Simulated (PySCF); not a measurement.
# C3H3Br (3-bromopropyne) at 6 levels

Wanted: a comparison of 6 runs (HF/STO-3G, HF/3-21G, HF/def2-SVP, B3LYP/6-31G*, PBE0/def2-SVP, MP2/6-31G*) of C3H3Br (3-bromopropyne). Input form: a Python script.

The calculation is run with PySCF 2.14.0.

## (1) The structure to begin with

The species is C3H3Br (7 atoms), typed as a singlet with charge 0. As SMILES, `C#CCBr`. The shape is that of a GFN2-xTB optimisation.

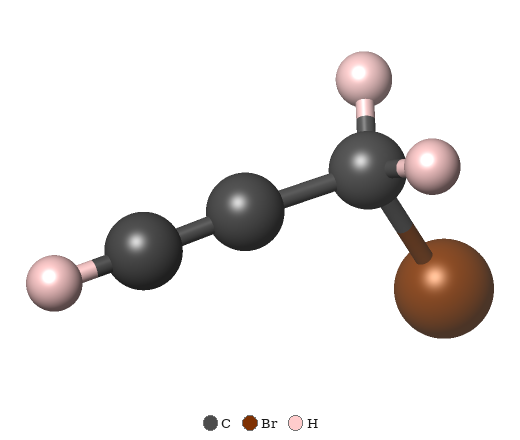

The structure, seen from a chosen angle (carbon dark grey, bromine brown, hydrogen pink).

## (2) Energy and gradient at HF/STO-3G (run 1)

input.py reads:

```python
from pyscf import gto

system = gto.M(
    atom='''
C       -1.366030       0.801600      -0.725010
C       -0.369080       0.357010      -0.234040
C        0.793410      -0.240260       0.359790
Br       0.484730      -2.156680       0.749450
H       -2.227860       1.219050      -1.152820
H        1.649700      -0.204310      -0.313870
H        1.035120       0.223610       1.316500
''',
    charge=0,
    basis='sto-3g',
    verbose=4,
    max_memory=1860,
)

mf = system.RHF()
mf.conv_tol = 1e-10
mf.kernel()
if not mf.converged:
    mf = mf.newton().run(mf.mo_coeff, mf.mo_occ)

energy = mf.e_tot
print('E(%s) = %.9f' % ('HF', energy))
grad = mf.nuc_grad_method().kernel()
mf.analyze()
```

Launch:

```console
$ OMP_NUM_THREADS=1 python input.py
```

Log:

```text
PySCF version 2.14.0

[... 80 lines left out ...]
Nuclear Repulsion Energy =             196.507377677731540
[... 3 lines left out ...]
DFT Exchange-Correlation Energy =     -107.250868693610300
[... 5 lines left out ...]
MO #4   energy= -57.7395298328908  occ= 2
[... 3 lines left out ...]
MO #8   energy= -11.0040443921749  occ= 2
[... 3 lines left out ...]
MO #12  energy= -6.87731377490786  occ= 2
[... 3 lines left out ...]
MO #16  energy= -2.22924349661986  occ= 2
[... 3 lines left out ...]
MO #20  energy= -0.80951042315879  occ= 2
[... 3 lines left out ...]
MO #24  energy= -0.461061289071844 occ= 2
[... 3 lines left out ...]
MO #28  energy= -0.310633611952539 occ= 2
[... 3 lines left out ...]
MO #32  energy= 0.570357243542017  occ= 0
[... 3 lines left out ...]
MO #36  energy= 1.48544736423041   occ= 0
[... 7 lines left out ...]
pop of  1 C 1s            1.99989
pop of  1 C 2s            1.01564
pop of  1 C 2px           1.01480
pop of  1 C 2py           1.00962
pop of  1 C 2pz           0.99771
pop of  2 C 1s            1.99980
pop of  2 C 2s            1.05089
pop of  2 C 2px           1.02395
pop of  2 C 2py           0.91948
pop of  2 C 2pz           1.05354
pop of  3 Br 1s           2.00000
pop of  3 Br 2s           1.99999
pop of  3 Br 3s           1.99890
pop of  3 Br 4s           1.94288
pop of  3 Br 2px          2.00000
pop of  3 Br 2py          2.00000
pop of  3 Br 2pz          2.00000
pop of  3 Br 3px          1.99998
pop of  3 Br 3py          1.99932
pop of  3 Br 3pz          1.99997
pop of  3 Br 4px          1.97464
pop of  3 Br 4py          1.16685
pop of  3 Br 4pz          1.95912
pop of  3 Br 3dxy         1.99994
pop of  3 Br 3dyz         1.99992
pop of  3 Br 3dz^2        1.99988
pop of  3 Br 3dxz         2.00000
pop of  3 Br 3dx2-y2      1.99963
pop of  4 H 1s            0.91824
pop of  5 H 1s            0.93316
pop of  6 H 1s            0.93315
 ** Mulliken atomic charges  **
charge of    0C =     -0.08911
charge of    1C =     -0.03766
charge of    2C =     -0.04766
charge of    3Br =     -0.04102
charge of    4H =      0.08176
charge of    5H =      0.06684
charge of    6H =      0.06685
Dipole moment(X, Y, Z, Debye):  0.35763,  1.46476, -0.24800
```

Wall time 3.3 s (1 thread of Intel Xeon at 2.70GHz, shared host); peak memory 0.12 GiB.

## (3) Energy and forces at HF/3-21G (run 2)

input.py reads:

```python
# 3-bromopropyne
import pyscf.grad
from pyscf import gto, scf

system = gto.M(
    atom=[
    ('C', (-1.366030, 0.801600, -0.725010)),
    ('C', (-0.369080, 0.357010, -0.234040)),
    ('C', (0.793410, -0.240260, 0.359790)),
    ('Br', (0.484730, -2.156680, 0.749450)),
    ('H', (-2.227860, 1.219050, -1.152820)),
    ('H', (1.649700, -0.204310, -0.313870)),
    ('H', (1.035120, 0.223610, 1.316500)),
],
    basis='3-21g',
    verbose=4,
    max_memory=1860,
    charge=0,
)

myscf = scf.RHF(system)
myscf.conv_tol = 1e-10
myscf.kernel()
if not myscf.converged:
    myscf = myscf.newton().run(myscf.mo_coeff, myscf.mo_occ)

e_final = myscf.e_tot
print('Final energy', e_final)
grad = myscf.Gradients().kernel()
myscf.analyze()
```

Launch:

```console
$ OMP_NUM_THREADS=1 python input.py
```

Log:

```text
PySCF version 2.14.0

[... 81 lines left out ...]
Total Energy =                       -2674.690468736289404
[... 7 lines left out ...]
MO #1   energy= -486.772221326108  occ= 2
[... 5 lines left out ...]
MO #7   energy= -11.1991736854326  occ= 2
[... 5 lines left out ...]
MO #13  energy= -3.08340007562101  occ= 2
[... 5 lines left out ...]
MO #19  energy= -1.02151933715404  occ= 2
[... 5 lines left out ...]
MO #25  energy= -0.412515287168013 occ= 2
[... 5 lines left out ...]
MO #31  energy= 0.24509099799869   occ= 0
[... 5 lines left out ...]
MO #37  energy= 0.81708415843408   occ= 0
[... 5 lines left out ...]
MO #43  energy= 0.966018243893337  occ= 0
[... 5 lines left out ...]
MO #49  energy= 1.30051458273069   occ= 0
[... 5 lines left out ...]
MO #55  energy= 2.32887286224214   occ= 0
[... 26 lines left out ...]
pop of  2 C 3px           0.00550
pop of  2 C 3py           0.00234
pop of  2 C 3pz           0.00244
pop of  3 Br 1s           2.00000
pop of  3 Br 2s           1.99992
pop of  3 Br 3s           1.99857
pop of  3 Br 4s           1.92965
pop of  3 Br 5s           0.00632
pop of  3 Br 2px          1.99998
pop of  3 Br 2py          1.99997
pop of  3 Br 2pz          1.99998
pop of  3 Br 3px          1.99986
pop of  3 Br 3py          1.99969
pop of  3 Br 3pz          1.99986
pop of  3 Br 4px          1.97066
pop of  3 Br 4py          1.20014
pop of  3 Br 4pz          1.95869
pop of  3 Br 5px          0.00123
pop of  3 Br 5py          0.00369
pop of  3 Br 5pz          0.00131
pop of  3 Br 3dxy         1.99963
pop of  3 Br 3dyz         1.99960
pop of  3 Br 3dz^2        1.99969
pop of  3 Br 3dxz         1.99998
pop of  3 Br 3dx2-y2      1.99901
pop of  4 H 1s            0.82182
pop of  4 H 2s            0.01642
pop of  5 H 1s            0.84348
pop of  5 H 2s            0.01251
pop of  6 H 1s            0.84349
pop of  6 H 2s            0.01249
 ** Mulliken atomic charges  **
charge of    0C =     -0.16888
charge of    1C =     -0.04506
charge of    2C =     -0.16839
charge of    3Br =     -0.06745
charge of    4H =      0.16176
charge of    5H =      0.14401
charge of    6H =      0.14401
Dipole moment(X, Y, Z, Debye):  0.38329,  1.65909, -0.28516
```

Run time: 3.9 s. Hardware: 1 thread of Intel Xeon at 2.70GHz, shared host; peak memory 0.13 GiB.

Runs 3 to 5 aren't shown in full; the table further down has their settings and results.

## (4) Energy and gradient at MP2/6-31G(d) (spherical functions) (run 6)

calc.py reads:

```python
from pyscf import gto, scf, mp

molecule = gto.Mole()
molecule.atom = '''
C     -2.581423     1.514804    -1.370070
C     -0.697460     0.674651    -0.442272
C      1.499328    -0.454026     0.679905
Br     0.916007    -4.075535     1.416255
H     -4.210045     2.303671    -2.178514
H      3.117481    -0.386090    -0.593128
H      1.956093     0.422562     2.487824
'''
molecule.max_memory = 1860
molecule.basis = '6-31g*'
molecule.unit = 'bohr'
molecule.verbose = 4
molecule.build()

mf = scf.RHF(molecule)
mf.conv_tol = 1e-10
mf.kernel()
if not mf.converged:
    mf = mf.newton().run(mf.mo_coeff, mf.mo_occ)

pt = mp.MP2(mf, frozen=12).run()
etot = pt.e_tot
print(f'total energy: {etot:.8f} hartree')
grad = pt.nuc_grad_method().kernel()
mf.analyze()
```

Launch:

```console
$ OMP_NUM_THREADS=1 python calc.py
```

Log:

```text
PySCF version 2.14.0

[... 93 lines left out ...]
DFT Exchange-Correlation Energy =     -106.183367077517232
[... 9 lines left out ...]
MO #8   energy= -11.2410492783762  occ= 2
[... 7 lines left out ...]
MO #16  energy= -3.1688240048386   occ= 2
[... 7 lines left out ...]
MO #24  energy= -0.53796593486349  occ= 2
[... 7 lines left out ...]
MO #32  energy= 0.264790178543437  occ= 0
[... 7 lines left out ...]
MO #40  energy= 0.586971554618214  occ= 0
[... 7 lines left out ...]
MO #48  energy= 0.885605853198535  occ= 0
[... 7 lines left out ...]
MO #56  energy= 1.20776476181417   occ= 0
[... 7 lines left out ...]
MO #64  energy= 1.8414509940294    occ= 0
[... 7 lines left out ...]
MO #72  energy= 3.01719170801263   occ= 0
[... 7 lines left out ...]
MO #80  energy= 5.54877593079943   occ= 0
[... 51 lines left out ...]
pop of  3 Br 2pz          2.00000
pop of  3 Br 3px          1.99998
pop of  3 Br 3py          1.99991
pop of  3 Br 3pz          1.99998
pop of  3 Br 4px          1.97059
pop of  3 Br 4py          1.23303
pop of  3 Br 4pz          1.95920
pop of  3 Br 5px          0.00156
pop of  3 Br 5py          0.00516
pop of  3 Br 5pz          0.00187
pop of  3 Br 3dxy         1.99999
pop of  3 Br 3dyz         1.99999
pop of  3 Br 3dz^2        1.99999
pop of  3 Br 3dxz         2.00000
pop of  3 Br 3dx2-y2      1.99999
pop of  3 Br 4dxy         0.00101
pop of  3 Br 4dyz         0.00152
pop of  3 Br 4dz^2        0.00196
pop of  3 Br 4dxz         0.00011
pop of  3 Br 4dx2-y2      0.00665
pop of  3 Br 5dxy         0.00007
pop of  3 Br 5dyz         0.00010
pop of  3 Br 5dz^2        0.00010
pop of  3 Br 5dxz         0.00001
pop of  3 Br 5dx2-y2      0.00032
pop of  4 H 1s            0.81967
pop of  4 H 2s            0.01387
pop of  5 H 1s            0.84772
pop of  5 H 2s            0.01027
pop of  6 H 1s            0.84774
pop of  6 H 2s            0.01026
 ** Mulliken atomic charges  **
charge of    0C =     -0.16594
charge of    1C =     -0.04700
charge of    2C =     -0.12503
charge of    3Br =     -0.11251
charge of    4H =      0.16646
charge of    5H =      0.14201
charge of    6H =      0.14200
Dipole moment(X, Y, Z, Debye):  0.29523,  1.96054, -0.39868
```

Wall time 16 s (1 thread of Intel Xeon at 2.70GHz, shared host); peak memory 0.68 GiB.

## (5) All runs side by side

```
run                               level  integration grid  frozen core orbitals   energy (Eh)  dipole moment (D) of the reference  HOMO energy (eV)  LUMO energy (eV)  wall time
  1                           HF/STO-3G                 –                     –  -2658.528641                                1.53             -8.45              7.54      3.3 s
  2                            HF/3-21G                 –                     –  -2674.690469                                1.73            -10.53              3.32      3.9 s
  3                         HF/def2-SVP                 –                     –  -2687.290245                                1.81            -10.70              3.09      8.4 s
  4  B3LYP/6-31G* (spherical functions)                 5                     –  -2689.916851                                1.88             -7.48             -1.04       37 s
  5                       PBE0/def2-SVP                 5                     –  -2689.359910                                1.60             -7.86             -0.87       30 s
  6    MP2/6-31G* (spherical functions)                 –                    12  -2688.000733                                2.02            -10.58              3.05       16 s
```

## (6) Results

| quantity | value |
| --- | --- |
| run 6: total energy | -2688.00073 Eh |
| run 6: dipole moment (Hartree–Fock density) | 2.02 D |
| run 6: HOMO energy (Hartree–Fock orbitals) | -10.58 eV |
| run 6: LUMO energy (Hartree–Fock orbitals) | 3.05 eV |
| run 6: HOMO–LUMO gap (Hartree–Fock orbitals) | 13.62 eV |
| run 6: correlation energy (12 core orbitals frozen) | -624.1 mEh |
| run 6: largest force on an atom | 1.964 eV/Å |

What this shows: Among the runs that give it from their own density at one geometry, the dipole moment runs from 1.53 D (HF/STO-3G) to 1.88 D (B3LYP/6-31G*). Basis or surroundings differ between these two runs. Among the runs that give it from their own density at one geometry, the HOMO–LUMO gap runs from 6.44 eV (B3LYP/6-31G*) to 15.99 eV (HF/STO-3G). Totals of different functionals can't be ranked against each other. All runs together took 98 s, the longest 37 s.
